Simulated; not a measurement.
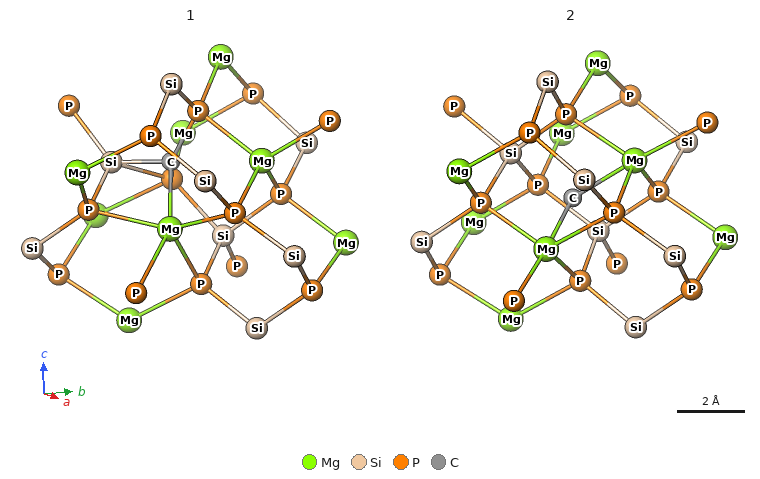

Two geometries of a defect cell of composition Mg16Si16P32C, drawn at one scale. One is the start of a relaxation, the other its converged end. The picture is a ball-and-stick view of the atoms within 5.0 Å of the atom that moves most (axes of the cell of the calculation (origin shifted)), seen slightly off an axis.

The calculation used DFT, PBEsol, PAW, plane waves. Set-up: plane-wave cutoff 420 eV; k-point mesh 1 × 1 × 1; mesh shifted by (0.25, 0.25, 0.25); no spin polarisation; atoms relaxed in a fixed cell; force threshold 0.03 eV/Å; at most 80 steps.

### Which of the two is the end point?

Structure 1 is the relaxed one. The energy falls by 3.021 eV per cell of the calculation in 20 geometry steps. The largest force component goes from 0.92 to 0.026 eV/Å. The C atom moves most: 1.28 Å along [−1 −1 2]. Largest moves by element: C 1.28 Å, Mg 0.77 Å, Si 0.64 Å, P 0.62 Å. The cell stays as it was. Some distances before and after: C–P 2.540 → 3.780 Å, P–Si 2.247 → 3.175 Å, C–Si 2.406 → 3.269 Å, C–P 2.649 → 1.868 Å. New bonds form: C–P (2.54 → 1.83 Å), C–P (2.65 → 1.87 Å), C–Si (2.35 → 1.82 Å). Bonds break: P–Si (2.25 → 3.18 Å). Bond angles that change, for instance: P–Mg–C 60.6° → 97.9°, Mg–P–Si 107.3° → 75.5°, P–Mg–C 77.7° → 101.7°. The run took 3.5 min on 7 threads of Arm Neoverse-V2, peak memory 2.3 GiB.
